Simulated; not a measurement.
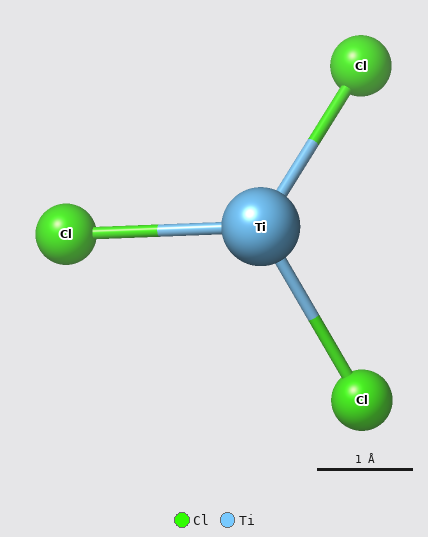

Fig. 1: The starting structure (ball-and-stick view, seen on its broad side). Sticks mark near contacts.

Geometry relaxation, with input and output: TiCl$_{3}$

TiCl$_{3}$, multiplicity 2, computed with B3LYP/def2-SVP, UKS.

Figures and captions count atoms from 1; the log counts them from 0 in places.

## Input file
```yaml
basis:
  gaussian:
    orbitals: def2-SVP
crystal:
  periodic: [false, false, false]
  atoms:
    - symbol: Cl
      position_ang: [-1.629250, -0.831330, 1.360800]
    - symbol: Ti
      position_ang: [-0.080580, -0.347470, -0.093680]
    - symbol: Cl
      position_ang: [1.757320, -1.362960, 0.488070]
    - symbol: Cl
      position_ang: [-0.693400, -0.978720, -2.087950]
magnetization:
  spin_polarized: true
  initial_magnetization: 1
hamiltonian:
  xc: {name: B3LYP}
relax: {}
```

Hardware: 1 thread of Arm Neoverse V2, 24 GiB of memory available, shared host.

Launch command:
```bash
dft run job.yaml --threads 1 --pin off --max-ram 3480MiB --events-out events.jsonl --progress --plain --runs-dir runs
```

## The program's output
```
The last accepted step is kept in runs//last_step.txt (removed where the run ends without a failure and the disk answers)
Functional definition: B3LYP
  name "B3LYP"
  parameter a0 = 0.2
  parameter ax = 0.72
  parameter ac = 0.81
  exchange = (1 - a0 - ax)*slater_x + ax*b88_x + a0*exact_x
  correlation = (1 - ac)*vwn_rpa_c + ac*lyp_c
912 factors; integrals over basis functions are off by at most 1.1e-4 eV
mean field evaluation 1: about -60674.0060 eV, gradient 1.4e1 eV
mean field evaluation 2: about -60667.8365 eV, gradient 4.0e1 eV
mean field evaluation 4: about -60675.0022 eV, gradient 2.7e0 eV
mean field evaluation 8: about -60675.0660 eV, gradient 1.8e-1 eV
mean field evaluation 16: about -60675.0663 eV, gradient 1.9e-3 eV
mean field evaluation 32: about -60674.8000 eV, gradient 2.7e0 eV
mean field -60675.06626485 eV, -2229.7675581964 hartree, gradient 1.5e-6 eV, S^2 0.754523; 6 other end points of the search recorded, 0 dependent functions left out
the calculation of the forces begins
reference -60675.06658209 eV, -2229.7675698547 hartree; 37, 36 occupied and 48, 49 virtual orbitals, 912 factors
relax step   1: F+E_penalty+E_count = -60675.06626485 eV  Δ(F+E_penalty+E_count) = +0.000e0 eV  max|allowed force component| = 6.793e-1 eV/Å  Δτ_max = 0.0000 Å  (146 SCF iters, accepted)
these checks for a lower state are left out or cut short: starts, cluster_reference, orbital_swaps, neighbouring_geometries, increment
912 factors; integrals over basis functions are off by at most 1.1e-4 eV
mean field -60675.25121031 eV, -2229.7743548164 hartree, gradient 1.8e-5 eV, S^2 0.754951; 0 other end points of the search recorded, 0 dependent functions left out
the calculation of the forces begins
reference -60675.25153289 eV, -2229.7743666710 hartree; 37, 36 occupied and 48, 49 virtual orbitals, 912 factors
relax step   2: F+E_penalty+E_count = -60675.25121031 eV  Δ(F+E_penalty+E_count) = -1.849e-1 eV  max|allowed force component| = 6.726e-1 eV/Å  Δτ_max = 0.1589 Å  (62 SCF iters, accepted)
these checks for a lower state are left out or cut short: starts, cluster_reference, orbital_swaps, neighbouring_geometries, increment
912 factors; integrals over basis functions are off by at most 1.1e-4 eV
mean field -60675.35741221 eV, -2229.7782576644 hartree, gradient 2.0e-5 eV, S^2 0.755001; 0 other end points of the search recorded, 0 dependent functions left out
the calculation of the forces begins
reference -60675.35773744 eV, -2229.7782696162 hartree; 37, 36 occupied and 48, 49 virtual orbitals, 912 factors
relax step   3: F+E_penalty+E_count = -60675.35741221 eV  Δ(F+E_penalty+E_count) = -1.062e-1 eV  max|allowed force component| = 2.658e-1 eV/Å  Δτ_max = 0.2000 Å  (55 SCF iters, accepted)
these checks for a lower state are left out or cut short: starts, cluster_reference, orbital_swaps, neighbouring_geometries, increment
912 factors; integrals over basis functions are off by at most 1.1e-4 eV
mean field evaluation 64: about -60675.3853 eV, gradient 6.1e-5 eV
mean field -60675.38528571 eV, -2229.7792819965 hartree, gradient 1.4e-5 eV, S^2 0.754937; 0 other end points of the search recorded, 0 dependent functions left out
the calculation of the forces begins
reference -60675.38561137 eV, -2229.7792939644 hartree; 37, 36 occupied and 48, 49 virtual orbitals, 912 factors
relax step   4: F+E_penalty+E_count = -60675.38528571 eV  Δ(F+E_penalty+E_count) = -2.787e-2 eV  max|allowed force component| = 1.655e-2 eV/Å  Δτ_max = 0.1660 Å  (59 SCF iters, accepted)
these checks for a lower state are left out or cut short: starts, cluster_reference, orbital_swaps, neighbouring_geometries, increment
912 factors; integrals over basis functions are off by at most 1.1e-4 eV
mean field -60675.38545199 eV, -2229.7792881071 hartree, gradient 1.6e-5 eV, S^2 0.754929; 0 other end points of the search recorded, 0 dependent functions left out
the calculation of the forces begins
reference -60675.38577763 eV, -2229.7793000744 hartree; 37, 36 occupied and 48, 49 virtual orbitals, 912 factors
relax step   5: F+E_penalty+E_count = -60675.38545199 eV  Δ(F+E_penalty+E_count) = -1.663e-4 eV  max|allowed force component| = 1.362e-3 eV/Å  Δτ_max = 0.0130 Å  (54 SCF iters, accepted)
912 factors; integrals over basis functions are off by at most 1.1e-4 eV
mean field evaluation 96: about -60675.3855 eV, gradient 1.2e-4 eV
```

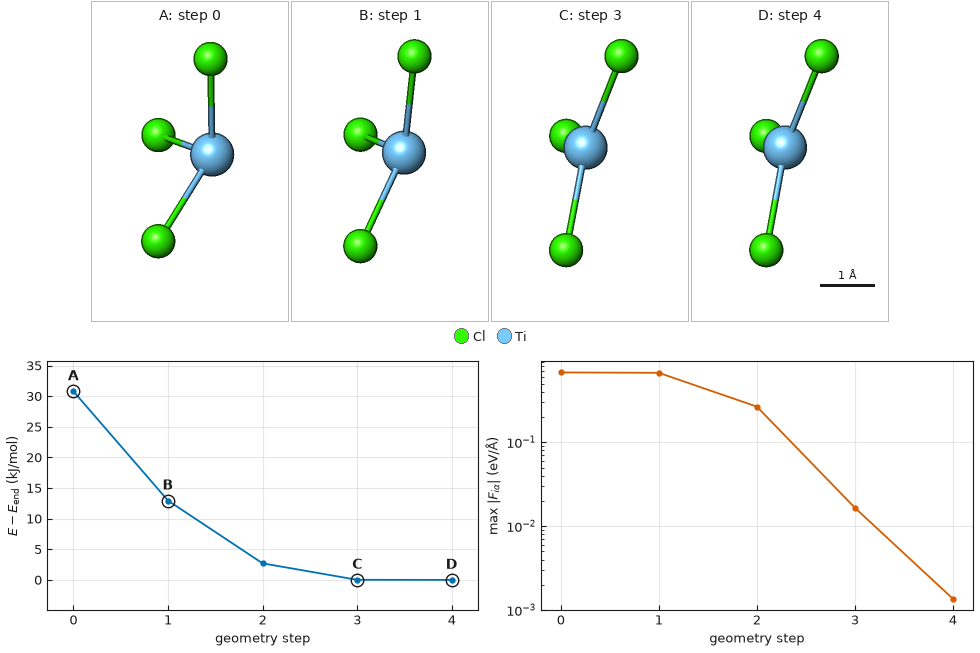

Fig. 2: Frames of the relaxation (ball-and-stick view, seen at an oblique angle) above the curves, on which the letters mark them (the first geometry is step 0 here and step 1 in the log).

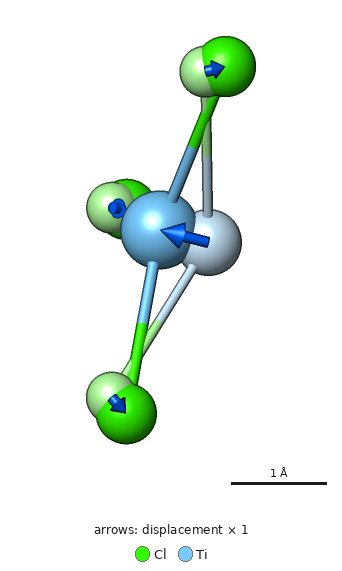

Fig. 3: Start (faint) and end (solid) with the displacements as blue arrows, at true length (ball-and-stick view, seen at an oblique angle). The two geometries are laid on each other by the best rigid fit. The atom that moves furthest after the best rigid fit is Ti2 (0.54 Å). Largest moves by element: Ti 0.54 Å, Cl 0.23 Å. Distances before and after: Cl1–Ti2 2.179 → 2.197 Å. Among the angles that change: Cl1–Ti2–Cl3 108.5° → 120.0°, Cl1–Ti2–Cl4 110.3° → 120.0°. After 4 geometry steps the energy has fallen by 30.8 kJ/mol. Largest force component: 0.68 eV/Å at the start, 0.0014 eV/Å at the end. (Atoms are counted from 1 in the order of the input.)

```
mean field -60675.38545199 eV, -2229.7792881071 hartree, gradient 1.6e-5 eV, S^2 0.754929; 5 other end points of the search recorded, 0 dependent functions left out
the calculation of the forces begins
reference -60675.38577763 eV, -2229.7793000744 hartree; 37, 36 occupied and 48, 49 virtual orbitals, 912 factors
Total energy: -60675.38577763 eV, -2229.7793000744 hartree
Atom 0 at    -1.715446    -0.635657     1.450783 Å, force    -0.000819     0.000588     0.001079 eV/Å
Atom 1 at    -0.161289    -0.878995    -0.083146 Å, force    -0.000280    -0.001332    -0.000270 eV/Å
Atom 2 at     1.928053    -1.207617     0.512010 Å, force     0.001362     0.000245     0.000518 eV/Å
Atom 3 at    -0.697228    -0.798212    -2.212407 Å, force    -0.000263     0.000499    -0.001327 eV/Å
Dipole moment:     0.000206     0.001260     0.000029 e Å
```

## Trajectory as extended XYZ (Å, eV, eV/Å), 5 frames, from step=1 to step=5
```
4
Properties=species:S:1:pos:R:3:forces:R:3 step=1 energy=-60675.06627
Cl   -1.6293   -0.8313    1.3608   -0.2624   0.2765   0.2524
Ti   -0.0806   -0.3475   -0.0937   -0.0968  -0.6793   0.0431
Cl    1.7573   -1.3630    0.4881    0.4188   0.1691   0.0779
Cl   -0.6934   -0.9787   -2.0880   -0.0596   0.2337  -0.3734
4
Properties=species:S:1:pos:R:3:forces:R:3 step=2 energy=-60675.25121
Cl   -1.6978   -0.7663    1.4177    0.1220   0.2108  -0.0922
Ti   -0.1030   -0.5045   -0.0851   -0.1040  -0.6726   0.0071
Cl    1.8601   -1.3248    0.5010   -0.0843   0.2431  -0.0389
Cl   -0.7052   -0.9248   -2.1664    0.0663   0.2188   0.1241
4
Properties=species:S:1:pos:R:3:forces:R:3 step=3 energy=-60675.35741
Cl   -1.7201   -0.6953    1.4475    0.0996   0.0751  -0.0864
Ti   -0.1337   -0.7022   -0.0838   -0.0413  -0.2658   0.0018
Cl    1.9132   -1.2657    0.5113   -0.1021   0.1068  -0.0344
Cl   -0.7053   -0.8574   -2.2077    0.0438   0.0839   0.1190
4
Properties=species:S:1:pos:R:3:forces:R:3 step=4 energy=-60675.38529
Cl   -1.7175   -0.6397    1.4506    0.0073   0.0046  -0.0035
Ti   -0.1591   -0.8662   -0.0824   -0.0041  -0.0166  -0.0058
Cl    1.9285   -1.2121    0.5111   -0.0064   0.0067   0.0000
Cl   -0.6978   -0.8025   -2.2121    0.0032   0.0053   0.0093
4
Properties=species:S:1:pos:R:3:forces:R:3 step=5 energy=-60675.38545
Cl   -1.7154   -0.6357    1.4508   -0.0008   0.0006   0.0011
Ti   -0.1613   -0.8790   -0.0831   -0.0003  -0.0013  -0.0003
Cl    1.9281   -1.2076    0.5120    0.0014   0.0002   0.0005
Cl   -0.6972   -0.7982   -2.2124   -0.0003   0.0005  -0.0013
```

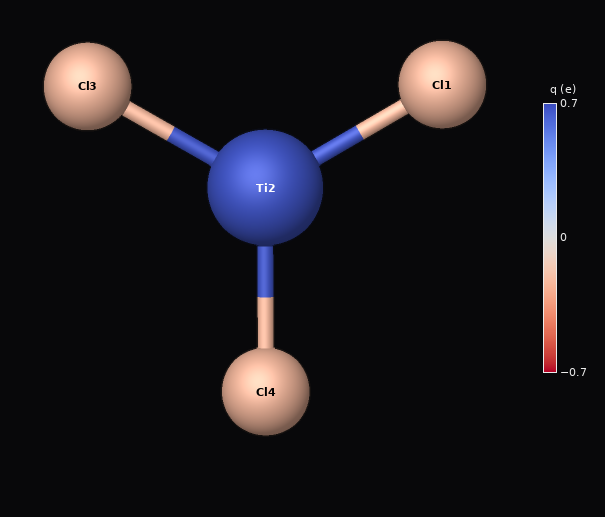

Fig. 4: Mulliken charges, as the colour of each atom (ball-and-stick view, seen on its broad side; atoms are numbered from 1 in the order of the input). By element: Cl −0.22 and Ti +0.67 e.

## Summary

```tsv
quantity	value
outcome	converged
total energy	−2229.779300 hartree
basis functions	85
largest force	0.001 eV/Å
⟨S²⟩	0.755
SCF solution under orbital rotations	stable
dipole moment	0.01 D
wall time	68 s
peak memory	0.32 GiB
```
